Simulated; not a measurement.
# λ, α²F and ρ(T) of LaBAu in the AlB2 type

Aim: how strongly do electrons couple to phonons in LaBAu in the AlB2 type, and what resistivity does that give?

Program: an electronic-structure code. Level of theory: DFT LDA, scalar-relativistic, plane waves, PAW; PAW set soft_1. Results are calculated unless marked as measured.

The structure was built from a prototype and need not be the compound's stable phase.

**1. The starting structure**

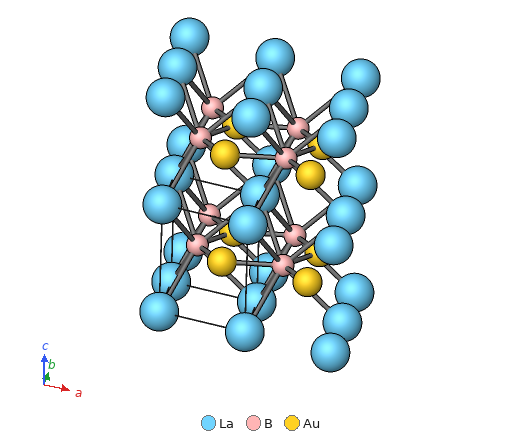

The starting structure, seen slightly off an axis (lanthanum blue, boron pink, gold yellow). 2×2×2 cells are drawn. Bonds to atoms that aren't drawn are left out. Some periodic images of atoms are drawn too.

Structure file:

```cif
data_structure
_symmetry_space_group_name_H-M 'P 1'
_symmetry_Int_Tables_number 1
_cell_length_a 4.0621
_cell_length_b 4.0621
_cell_length_c 4.2652
_cell_angle_alpha 90.000
_cell_angle_beta 90.000
_cell_angle_gamma 120.000
_cell_volume 60.95
loop_
_atom_site_label
_atom_site_type_symbol
_atom_site_fract_x
_atom_site_fract_y
_atom_site_fract_z
_atom_site_occupancy
La1 La 0.00000 0.00000 0.00000 1
B2 B 0.33333 0.66667 0.50000 1
Au3 Au 0.66667 0.33333 0.50000 1
```

**2. Rough relaxation**

Large forces or a large pressure at the start call for a first relaxation with loose thresholds.

Contents of input.yaml:

```yaml
crystal:
  lattice:
    - [4.06208, 0.0, 0.0]
    - [-2.03104, 3.51786, 0.0]
    - [0.0, 0.0, 4.26518]
  atoms:
    - { symbol: La, position: [0.0, 0.0, 0.0] }
    - { symbol: B, position: [0.33333333, 0.66666667, 0.5] }
    - { symbol: Au, position: [0.66666667, 0.33333333, 0.5] }
kpoints:
  mp_grid: { grid: [6, 6, 6] }
hamiltonian:
  xc: lda
  pseudopotentials: { kind: paw, paw: { folder: soft_1 }, xc_functional: pbe }
scf:
  occupations: { method: gaussian, width: 0.1 }
output:
  forces: true
  stress: true
  eigenvalues: true
relax:
  adjacent_minimum: "off"
  f_tol: 0.05
  max_steps: 80
  cell: { stress_tol: 0.5 }
```

Started as:

```bash
$ dft run input.yaml --threads 4 --pin off --max-ram 12288MiB --backend cpu --events-out ev --progress --plain --runs-dir out
```

Numbers of over 12 decimals in the logs are rounded to 6 here.

Output:

```text
The last accepted step is kept in <dir> (removed where the run ends without a failure and the disk answers)
Engine: dft, aarch64-unknown-linux-gnu
Pseudopotentials: kind: paw
Pseudopotential: La, paw, valence charge 11, recommended cutoff 420 eV (normal), soft_1/La.paw
Pseudopotential: B, paw, valence charge 3, recommended cutoff 420 eV (normal), soft_1/B.paw
Pseudopotential: Au, paw, valence charge 19, recommended cutoff 420 eV (normal), soft_1/Au.paw
Functional definition: SPW92
  exchange = slater_x
  correlation = pw_c
Crystal: 3 atoms, lattice volume = 60.949 Å³
Basis set: ecut = 420 eV, 1203 PW (Γ)
Bands: 21, of which v1, the nominal top of the filled ones, is band 17 counted from 1 (16 counted from 0)
Symmetry: 12 space group operations
Space group: P-6m2 (ITA 187), of the structure as read, at distance tolerance 3.9e-5 Å
k-points: 28 of 216 (time reversal used)
Non-local potential: La, projectors of the file, l = 0: 3, l = 1: 2, l = 2: 2, l = 3: 3
Non-local potential: B, projectors of the file, l = 0: 2, l = 1: 2, l = 2: 1
Non-local potential: Au, projectors of the file, l = 0: 3, l = 1: 2, l = 2: 2, l = 3: 1
PAW form: soft (Blöchl's): semilocal exchange-correlation on the pseudo side does not see the compensation charge
PAW frozen core: La, regenerated for the run's functional, and the local potential with it (the file was generated under x = pbe(κ = 0.804, μ = 0.219515), c = pbe(β = 0.066725))
PAW frozen core: B, regenerated for the run's functional, and the local potential with it (the file was generated under x = pbe(κ = 0.804, μ = 0.219515), c = pbe(β = 0.066725))
PAW frozen core: Au, regenerated for the run's functional, and the local potential with it (the file was generated under x = pbe(κ = 0.804, μ = 0.219515), c = pbe(β = 0.066725))
PAW one-centre angular grid: La, 590 points (default); XC on 64 Gauss nodes
PAW one-centre angular grid: B, 110 points (default); XC on 64 Gauss nodes
PAW one-centre angular grid: Au, 590 points (default); XC on 64 Gauss nodes
Initial density: superposition of atomic densities (chi_scale 0.1, normalization cell, long waves kept (reshape's long-wave potential 0.00 eV rms))
Initial wavefunctions: pseudopotential atomic-orbital guess
Functional: x = slater, c = lda
SCF iter   1: F=—  HF=-19108.471039 eV  |F-HF|=—  |Δ(HF+E_count)|=         —  Δρ=5.03e-1  dr2=2.99e2  ethr=3.10e-3  ⟨swp⟩=3.2  Hψ=2058  notcnv=0
preconditioner: auto → Kerker (q_TF=auto, 2.463 Å⁻¹)  [metal: Δε(μ)=0.009 eV  Ē_g=6.458 eV  σ=0.100 eV  W_gap=0.05  n_scr=20 (ndim 8)  ℏωp=22.8 eV  f_vac=0.000  D(μ)=21.50/eV (n_scr^D=550)]
SCF iter   2: F=—  HF=-19095.032207 eV  |F-HF|=—  |Δ(HF+E_count)|=    1.34e1  Δρ=1.62e-1  dr2=2.67e1  ethr=3.10e-3  ⟨swp⟩=3.3  Hψ=1682  notcnv=0
SCF iter   3: F=—  HF=-19093.618817 eV  |F-HF|=—  |Δ(HF+E_count)|=    1.41e0  Δρ=5.29e-2  dr2=3.37e0  ethr=3.10e-3  ⟨swp⟩=4.3  Hψ=1302  notcnv=0
SCF iter   4: F=—  HF=-19093.312368 eV  |F-HF|=—  |Δ(HF+E_count)|=   3.06e-1  Δρ=3.57e-2  dr2=1.37e0  ethr=3.10e-3  ⟨swp⟩=3.6  Hψ=1045  notcnv=0  defer=1
SCF iter   5: F=—  HF=-19093.115861 eV  |F-HF|=—  |Δ(HF+E_count)|=   1.97e-1  Δρ=1.98e-2  dr2=3.35e-1  ethr=3.10e-3  ⟨swp⟩=4.0  Hψ=1069  notcnv=0  defer=1
SCF iter   6: F=—  HF=-19093.035309 eV  |F-HF|=—  |Δ(HF+E_count)|=   8.06e-2  Δρ=6.62e-3  dr2=4.01e-2  ethr=1.01e-3  ⟨swp⟩=4.4  Hψ=1064  notcnv=0  defer=9
SCF iter   7: F=—  HF=-19093.024817 eV  |F-HF|=—  |Δ(HF+E_count)|=   1.05e-2  Δρ=2.68e-3  dr2=6.22e-3  ethr=1.21e-4  ⟨swp⟩=3.7  Hψ=1069  notcnv=0  defer=9
SCF iter   8: F=—  HF=-19093.023341 eV  |F-HF|=—  |Δ(HF+E_count)|=   1.48e-3  Δρ=1.44e-3  dr2=1.77e-3  ethr=1.89e-5  ⟨swp⟩=2.0  Hψ=755  notcnv=0  defer=10
SCF iter   9: F=—  HF=-19093.022761 eV  |F-HF|=—  |Δ(HF+E_count)|=   5.79e-4  Δρ=4.81e-4  dr2=1.77e-4  ethr=5.36e-6  ⟨swp⟩=2.2  Hψ=1081  notcnv=0  defer=10
SCF iter  10: F=—  HF=-19093.022702 eV  |F-HF|=—  |Δ(HF+E_count)|=   5.98e-5  Δρ=1.41e-4  dr2=1.53e-5  ethr=5.36e-7  ⟨swp⟩=2.0  Hψ=909  notcnv=0  defer=10
SCF iter  11: F=—  HF=-19093.022695 eV  |F-HF|=—  |Δ(HF+E_count)|=   7.03e-6  Δρ=1.03e-5  dr2=5.37e-8  ethr=3.03e-10  ⟨swp⟩=9.3  Hψ=4323  notcnv=0
SCF iter  12: F=-19093.022695 eV  HF=-19093.022695 eV  |F-HF|=8.19e-10  |Δ(HF+E_count)|=   2.05e-8  Δρ=1.32e-6  dr2=1.34e-9  ethr=1.63e-10  ⟨swp⟩=3.1  Hψ=2216  notcnv=0
SCF 1 converged in 12 iterations: F = -19093.022695 eV  dr2 = 1.34e-9
  greatest PAW one-centre occupation: 1.001 electrons in one spin orbital (limit 2), on the Au atom at site 2 (counted from 0), in its partial waves of l = 0
relax step   1: F+E_penalty+E_count = -19093.02269460 eV  Δ(F+E_penalty+E_count) = +0.000e0 eV  max|allowed force component| = 2.498e-16 eV/Å  Δτ_max = 0.0000 Å  P = -8.314 GPa  Ω = 60.949 Å³  (12 SCF iters, dr2 threshold 1.00e-7 eV, accepted)
Crystal: 3 atoms, lattice volume = 52.604 Å³
Basis set: ecut = 420 eV, 1033 PW (Γ)
Initial density: handed on by an earlier stage of this run
Initial wavefunctions: those handed on with the density
SCF iter   1: F=—  HF=-19093.311823 eV  |F-HF|=—  |Δ(HF+E_count)|=         —  Δρ=3.15e-2  dr2=1.03e0  ethr=3.10e-3  ⟨swp⟩=9.7  Hψ=3661  notcnv=0
preconditioner: auto → Kerker (q_TF=auto, 2.524 Å⁻¹)  [metal: Δε(μ)=0.022 eV  Ē_g=9.163 eV  σ=0.100 eV  W_gap=0.12  n_scr=20 (ndim 8)  ℏωp=24.6 eV  f_vac=0.000  D(μ)=2.73/eV (n_scr^D=20)]
SCF iter   2: F=—  HF=-19093.086312 eV  |F-HF|=—  |Δ(HF+E_count)|=   2.26e-1  Δρ=9.94e-3  dr2=7.88e-2  ethr=3.10e-3  ⟨swp⟩=2.4  Hψ=1104  notcnv=0  defer=11
SCF iter   3: F=—  HF=-19093.068256 eV  |F-HF|=—  |Δ(HF+E_count)|=   1.81e-2  Δρ=4.74e-3  dr2=1.20e-2  ethr=2.39e-4  ⟨swp⟩=2.2  Hψ=784  notcnv=0  defer=11
SCF iter   4: F=—  HF=-19093.064565 eV  |F-HF|=—  |Δ(HF+E_count)|=   3.69e-3  Δρ=6.10e-4  dr2=2.29e-4  ethr=3.64e-5  ⟨swp⟩=2.0  Hψ=1145  notcnv=0  defer=11
SCF iter   5: F=—  HF=-19093.064511 eV  |F-HF|=—  |Δ(HF+E_count)|=   5.45e-5  Δρ=1.73e-4  dr2=2.28e-5  ethr=6.93e-7  ⟨swp⟩=2.8  Hψ=1065  notcnv=0  defer=11
SCF iter   6: F=—  HF=-19093.064506 eV  |F-HF|=—  |Δ(HF+E_count)|=   4.76e-6  Δρ=3.99e-5  dr2=9.62e-7  ethr=6.91e-8  ⟨swp⟩=2.8  Hψ=892  notcnv=0  defer=11
SCF iter   7: F=-19093.064506 eV  HF=-19093.064506 eV  |F-HF|=2.05e-8  |Δ(HF+E_count)|=   8.47e-8  Δρ=9.69e-6  dr2=5.86e-8  ethr=9.09e-10  ⟨swp⟩=7.5  Hψ=2933  notcnv=0
SCF 2 converged in 7 iterations: F = -19093.064506 eV  dr2 = 5.86e-8
relax step   2: F+E_penalty+E_count = -19093.06450599 eV  Δ(F+E_penalty+E_count) = -4.181e-2 eV  max|allowed force component| = 1.392e-16 eV/Å  Δτ_max = 0.0000 Å  P = +9.050 GPa  Ω = 52.604 Å³  energy of the carried Pulay correction = +2.137e-3 eV  (7 SCF iters, dr2 threshold 3.00e-7 eV, accepted)
Crystal: 3 atoms, lattice volume = 56.637 Å³
Basis set: ecut = 420 eV, 1131 PW (Γ)
iter 1 solved again at ethr=6.86e-4 eV; its pass at ethr=3.10e-3 eV (dr2=2.26e-1 eV) is discarded
SCF iter   1: F=—  HF=-19093.239838 eV  |F-HF|=—  |Δ(HF+E_count)|=         —  Δρ=1.43e-2  dr2=2.33e-1  ethr=6.86e-4  ⟨swp⟩=1.0  Hψ=4121  notcnv=0
preconditioner: auto → Kerker (q_TF=auto, 2.493 Å⁻¹)  [metal: Δε(μ)=0.018 eV  Ē_g=9.449 eV  σ=0.100 eV  W_gap=0.10  n_scr=20 (ndim 8)  ℏωp=23.7 eV  f_vac=0.000  D(μ)=2.43/eV (n_scr^D=20)]
SCF iter   2: F=—  HF=-19093.185578 eV  |F-HF|=—  |Δ(HF+E_count)|=   5.43e-2  Δρ=5.26e-3  dr2=2.51e-2  ethr=6.86e-4  ⟨swp⟩=2.4  Hψ=963  notcnv=0
SCF iter   3: F=—  HF=-19093.178603 eV  |F-HF|=—  |Δ(HF+E_count)|=   6.97e-3  Δρ=2.21e-3  dr2=3.13e-3  ethr=7.62e-5  ⟨swp⟩=2.4  Hψ=1067  notcnv=0
SCF iter   4: F=—  HF=-19093.177579 eV  |F-HF|=—  |Δ(HF+E_count)|=   1.02e-3  Δρ=3.80e-4  dr2=8.97e-5  ethr=9.50e-6  ⟨swp⟩=2.4  Hψ=942  notcnv=0
SCF iter   5: F=—  HF=-19093.177545 eV  |F-HF|=—  |Δ(HF+E_count)|=   3.46e-5  Δρ=9.66e-5  dr2=7.05e-6  ethr=2.72e-7  ⟨swp⟩=2.6  Hψ=997  notcnv=0
SCF iter   6: F=—  HF=-19093.177543 eV  |F-HF|=—  |Δ(HF+E_count)|=   1.25e-6  Δρ=2.18e-5  dr2=3.42e-7  ethr=2.14e-8  ⟨swp⟩=2.5  Hψ=903  notcnv=0
SCF iter   7: F=-19093.177543 eV  HF=-19093.177543 eV  |F-HF|=3.50e-8  |Δ(HF+E_count)|=   5.67e-8  Δρ=7.71e-6  dr2=5.31e-8  ethr=9.09e-10  ⟨swp⟩=7.0  Hψ=2997  notcnv=0
SCF 3 converged in 7 iterations: F = -19093.177543 eV  dr2 = 5.31e-8
relax step   3: F+E_penalty+E_count = -19093.17754332 eV  Δ(F+E_penalty+E_count) = -1.130e-1 eV  max|allowed force component| = 1.419e-16 eV/Å  Δτ_max = 0.0000 Å  P = -1.005 GPa  Ω = 56.637 Å³  energy of the carried Pulay correction = +1.059e-3 eV  (7 SCF iters, dr2 threshold 3.00e-7 eV, accepted)
[...]
relax step   4: F+E_penalty+E_count = -19093.18567248 eV  Δ(F+E_penalty+E_count) = -8.129e-3 eV  max|allowed force component| = 8.481e-17 eV/Å  Δτ_max = 0.0000 Å  P = -0.307 GPa  Ω = 56.333 Å³  energy of the carried Pulay correction = +1.132e-3 eV  (6 SCF iters, dr2 threshold 3.00e-7 eV, accepted)
[...]
relax step   5: F+E_penalty+E_count = -19093.18638475 eV  Δ(F+E_penalty+E_count) = -7.123e-4 eV  max|allowed force component| = 1.866e-16 eV/Å  Δτ_max = 0.0000 Å  P = -0.004 GPa  Ω = 56.202 Å³  energy of the carried Pulay correction = +1.164e-3 eV  (5 SCF iters, dr2 threshold 3.00e-7 eV, accepted)
Initial wavefunctions: pseudopotential atomic-orbital guess (no wavefunctions were taken with the density)
iter 1 solved again at ethr=9.15e-8 eV; its pass at ethr=3.10e-3 eV (dr2=3.02e-5 eV) is discarded
SCF iter   1: F=—  HF=-19093.185513 eV  |F-HF|=—  |Δ(HF+E_count)|=         —  Δρ=1.12e-4  dr2=9.57e-7  ethr=9.15e-8  ⟨swp⟩=3.5  Hψ=4119  notcnv=0
preconditioner: auto → Kerker (q_TF=auto, 2.497 Å⁻¹)  [metal: Δε(μ)=0.082 eV  Ē_g=9.270 eV  σ=0.100 eV  W_gap=0.44  n_scr=20 (ndim 8)  ℏωp=23.8 eV  f_vac=0.000  D(μ)=1.65/eV (n_scr^D=8)]
SCF iter   2: F=—  HF=-19093.185517 eV  |F-HF|=—  |Δ(HF+E_count)|=   3.15e-6  Δρ=5.90e-5  dr2=2.92e-7  ethr=2.90e-9  ⟨swp⟩=2.1  Hψ=747  notcnv=0
SCF iter   3: F=—  HF=-19093.185517 eV  |F-HF|=—  |Δ(HF+E_count)|=   1.66e-7  Δρ=4.18e-6  dr2=1.11e-8  ethr=8.84e-10  ⟨swp⟩=2.5  Hψ=1008  notcnv=0
SCF iter   4: F=-19093.185517 eV  HF=-19093.185517 eV  |F-HF|=1.28e-9  |Δ(HF+E_count)|=   1.17e-9  Δρ=1.56e-6  dr2=2.66e-9  ethr=9.09e-12  ⟨swp⟩=6.1  Hψ=2464  notcnv=0
SCF 6 converged in 4 iterations: F = -19093.185517 eV  dr2 = 2.66e-9
relax step   6: F+E_penalty+E_count = -19093.18551675 eV  Δ(F+E_penalty+E_count) = +8.680e-4 eV  max|allowed force component| = 1.866e-16 eV/Å  Δτ_max = 0.0000 Å  P = -0.017 GPa  Ω = 56.202 Å³  stress off target by 4.52e-2 GPa  SCF on the basis re-selected at this cell (its energy is not comparable with the rows above)  (4 SCF iters)
basis re-selected at this cell: Δ(F+E_penalty+E_count) = +8.680e-4 eV, ΔP = -0.013 GPa vs the last step (what re-selecting the basis moved, of the pressure what is left beyond the Pulay correction that the steps carried, after the strain that the cell walked since its last selection, with what the two solves' SCF thresholds leave and, on support functions, any second-order correction that the steps lacked; it is no measure of the basis error at this ecutwfc). The dense FFT grid was sized anew with the basis: this SCF ran on 27×27×30 points, the steps before it on 30×30×30, so part of this shift can come from that change (see relax.cell in the input reference). [rest of the remark cut]
SCF converged after 4 iterations
Free energy (F): -19093.185517 eV
Harris-Foulkes:  -19093.185517 eV  (|F-HF|=1.28e-9)
Internal energy: -19093.177255 eV  (E = F + TS)
E sigma→0 (E₀):  -19093.181386 eV
Entropy (-TS):   -0.008262 eV (-2.754 meV/atom)
Fermi energy:    14.686866 eV
--- Per-component energies (eV) ---
  E_band       = -318.488782
  E_kinetic    = 810.181840
  E_local      = -2806.394737  (includes V_loc(G=0)·N_el)
  E_nonlocal   = 202.161772
  E_hartree    = 1200.166137
  E_xc         = -389.989015
  E_vxc        = -446.421192  (∫ρ·V_xc dr)
  E_paw        = -14761.709312  (= ΣΔE_a)
  E_vpaw       = -478.350263  (= ΣTr[D̂ρ^β])
  E_aug_tail   = 0.001483  (compensation charges beyond the density's cutoff)
  E_ewald      = -3348.485829
  E_core_change = 0.890406  (= ΣΔE_core)
  E_smearing   = -0.008262  (= −TS)
  E_closure    = 0.000000  (closes the sum)
  Σ components = -19093.185517   (vs F -19093.185517, Δ=0.00e0)
--- Forces (eV/Å), atoms counted from 1 ---
  atom   1  La     0.00000000     0.00000000     0.00000000
  atom   2  B      0.00000000    -0.00000000     0.00000000
  atom   3  Au     0.00000000    -0.00000000     0.00000000
  max |Σ_I F_I| component: 3.28e-16 eV/Å
--- Stress (GPa, compression-positive) ---
       -0.003608      -0.000000       0.000000
        0.000000      -0.003608       0.000000
        0.000000       0.000000      -0.045205
  P = ⅓ Tr σ = -0.0175 GPa (-0.175 kbar)
--- Band table (eV; the first three rows and the last of 28) ---
  k-point 0: bands = [... 13 lower, 9.4324, 14.5090, 14.9187, 15.3228, 15.3228, 16.5791, 17.1249, 17.1249]
  k-point 1: bands = [... 13 lower, 9.4424, 13.5577, 15.4867, 15.4867, 15.5194, 16.4510, 17.1101, 17.1101]
  k-point 2: bands = [... 13 lower, 9.5177, 12.1307, 15.9390, 15.9390, 16.1716, 16.3556, 17.0760, 17.0760]
  k-point 27: bands = [... 13 lower, 9.6755, 11.2301, 13.4856, 14.2584, 14.9813, 16.7657, 17.0734, 17.0830]
--- Relaxed structure (5 steps of the walk, 5 accepted, 1 SCFs on fresh bases) ---
  F+E_penalty+E_count = -19093.18551675 eV   max|allowed force component| = 1.866e-16 eV/Å   (the final SCF, on the basis selected at the relaxed cell)
  cell:  # Å, volume = 56.2024 Å³
    - [3.884859, 0, 0.0]
    - [-1.942430, 3.364387, 0.0]
    - [0.0, 0.0, 4.300052]
  atoms:
    - { symbol: La, position: [0, 0, 0.0] }
    - { symbol: B, position: [0.333333, 0.666667, 0.5] }
    - { symbol: Au, position: [0.666667, 0.333333, 0.5] }
```

The job ended after 6.1 s (4 threads of Arm Neoverse V2, shared host; peak memory 0.41 GiB).

Step by step:

```tsv
step	energy less that of the first step (eV)	largest force component (eV/Å)	pressure (GPa)	volume (Å³)
1	0.0000	0.0000	-8.31	60.95
2	-0.0418	0.0000	9.05	52.60
3	-0.1548	0.0000	-1.00	56.64
4	-0.1630	0.0000	-0.31	56.33
5	-0.1637	0.0000	0.00	56.20
6*	-0.1628	0.0000	-0.02	56.20
```

Relaxation steps marked * repeat the geometry before them on a plane-wave basis chosen anew for their cell, so energy and pressure can jump there.

The run keeps the 12 symmetry operations that it works with, so distortions that break them were not tested.

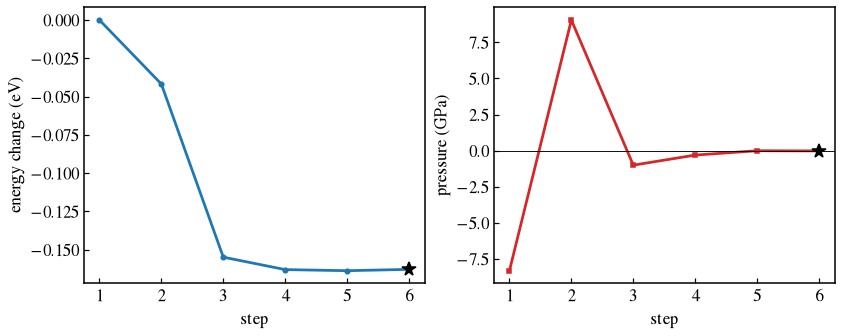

Energy and pressure along the relaxation. Stars mark steps on a basis chosen anew.

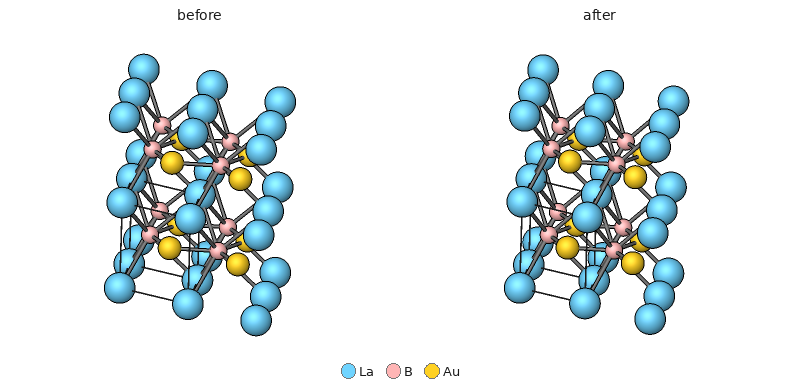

The structure before and after the relaxation, drawn at the same scale. Bonds to atoms that aren't drawn are left out.

```tsv
conventional cell, symmetrised	before	after	change
a (Å)	4.062	3.885	-4.4 %
b (Å)	4.062	3.885	-4.4 %
c (Å)	4.265	4.300	+0.8 %
volume (Å³/atom)	20.32	18.73	-7.8 %
```

Final coordinates:

```xyz
3
Lattice="3.8849 0.0000 0.0000 -1.9424 3.3644 0.0000 0.0000 0.0000 4.3001" Properties=species:S:1:pos:R:3 pbc="T T T"
La    0.0000    0.0000    0.0000
B     0.0000    2.2429    2.1500
Au    1.9424    1.1215    2.1500
```

This step gave:

```
pressure          : -0.01747 GPa
volume per atom   : 18.73 Å³/atom
metallic on mesh  : yes
gap on the k-mesh : 0 eV
```

The largest force is now zero by symmetry and the largest stress component 0.045 GPa.

**3. Relaxing cell and atoms**

The structure is brought to rest under this functional.

input.yaml, the sections that differ from step 2:

```yaml
crystal:
  lattice:
    - [3.8848594732, 0.0, 0.0]
    - [-1.9424297366, 3.3643869939, 0.0]
    - [0.0, 0.0, 4.3000516136]
  atoms:
    - { symbol: La, position: [0.0, 0.0, 0.0] }
    - { symbol: B, position: [0.3333333333, 0.6666666667, 0.5] }
    - { symbol: Au, position: [0.6666666667, 0.3333333333, 0.5] }
kpoints:
  mp_grid: { grid: [9, 9, 8] }
relax:
  adjacent_minimum: "off"
  f_tol: 0.005
  max_steps: 80
  cell: { stress_tol: 0.05 }
# hamiltonian, scf, output: as in step 2
```

Output:

```text
[the first part of the log is left out]
  E_paw        = -14761.721150  (= ΣΔE_a)
  E_vpaw       = -478.367388  (= ΣTr[D̂ρ^β])
  E_aug_tail   = 0.001483  (compensation charges beyond the density's cutoff)
  E_ewald      = -3348.485829
  E_core_change = 0.890406  (= ΣΔE_core)
  E_smearing   = -0.008566  (= −TS)
  E_closure    = 0.000000  (closes the sum)
  Σ components = -19093.198638   (vs F -19093.198638, Δ=0.00e0)
[...]
--- Stress (GPa, compression-positive) ---
        0.009358      -0.000000       0.000000
       -0.000000       0.009358       0.000000
        0.000000       0.000000      -0.008331
  P = ⅓ Tr σ = 0.0035 GPa (0.035 kbar)
--- Band table (eV; the first three rows and the last of 60) ---
[...]
--- Relaxed structure (1 steps of the walk, 1 accepted, 1 SCFs on fresh bases) ---
[...]
cell:  # Å, volume = 56.2024 Å³
    - [3.884859, 0.0, 0.0]
    - [-1.942430, 3.364387, 0.0]
    - [0.0, 0.0, 4.3000516136]
  atoms:
    - { symbol: La, position: [0.0, 0.0, 0.0] }
    - { symbol: B, position: [0.333333, 0.666667, 0.5] }
    - { symbol: Au, position: [0.666667, 0.333333, 0.5] }
```

The job ended after 4.2 s (4 threads; peak memory 0.44 GiB).

Little changed from the start: no atom moved by 0.005 Å and no cell edge by 0.1 %.

Numbers from this step:

| Property | Result |
| --- | --- |
| pressure | 0.003461 GPa |

The largest force is now zero by symmetry and the largest stress component 0.0094 GPa.

**4. Relaxing tightly for phonons**

No force is left; the cell is relaxed once more with another smearing and tight thresholds.

input.yaml, the sections that differ from step 3:

```yaml
kpoints:
  mp_grid: { grid: [9, 9, 6] }
scf:
  occupations: { method: methfessel_paxton, width: 0.2 }
relax:
  adjacent_minimum: "off"
  f_tol: 0.001
  max_steps: 60
  cell: { stress_tol: 0.01 }
# crystal, hamiltonian, output: as in step 3
```

Output:

```text
[the first part of the log is left out]
  E_paw        = -14761.702652  (= ΣΔE_a)
  E_vpaw       = -478.345408  (= ΣTr[D̂ρ^β])
  E_aug_tail   = 0.001484  (compensation charges beyond the density's cutoff)
  E_ewald      = -3348.199182
  E_core_change = 0.890406  (= ΣΔE_core)
  E_smearing   = 0.005866  (= −TS)
  E_closure    = 0.000000  (closes the sum)
  Σ components = -19093.195473   (vs F -19093.195473, Δ=0.00e0)
[...]
--- Stress (GPa, compression-positive) ---
        0.000016      -0.000000       0.000000
       -0.000000       0.000016       0.000000
       -0.000000       0.000000       0.002645
  P = ⅓ Tr σ = 0.0009 GPa (0.009 kbar)
--- Band table (eV; the first three rows and the last of 48) ---
[...]
--- Relaxed structure (3 steps of the walk, 3 accepted, 1 SCFs on fresh bases) ---
[...]
cell:  # Å, volume = 56.2199 Å³
    - [3.885937, 0, 0]
    - [-1.942969, 3.365320, 0]
    - [0, 0.0, 4.299003]
  atoms:
    - { symbol: La, position: [0, 0, 0] }
    - { symbol: B, position: [0.333333, 0.666667, 0.500000] }
    - { symbol: Au, position: [0.666667, 0.333333, 0.500000] }
```

It took 7.4 s on 4 threads; peak memory 0.44 GiB; 27 s of CPU time.

Little changed from the start: no atom moved by 0.005 Å and no cell edge by 0.1 %.

Numbers from this step:

```
pressure        : 8.92e-4 GPa
volume per atom : 18.74 Å³/atom
```

The largest force is now zero by symmetry and the largest stress component 0.0026 GPa, small enough for phonons.

(Part 1 of 4 ends here.)

[Logs are printed without paths, hosts, clocks, repeated set-up lines and the standing remarks that a program may print on its own settings, such as how far it seeks lower states.]

[Hosts, paths, dates, database ids (printed as entryN), source tags and the programs' standing remarks are cut or masked in the printed files.]
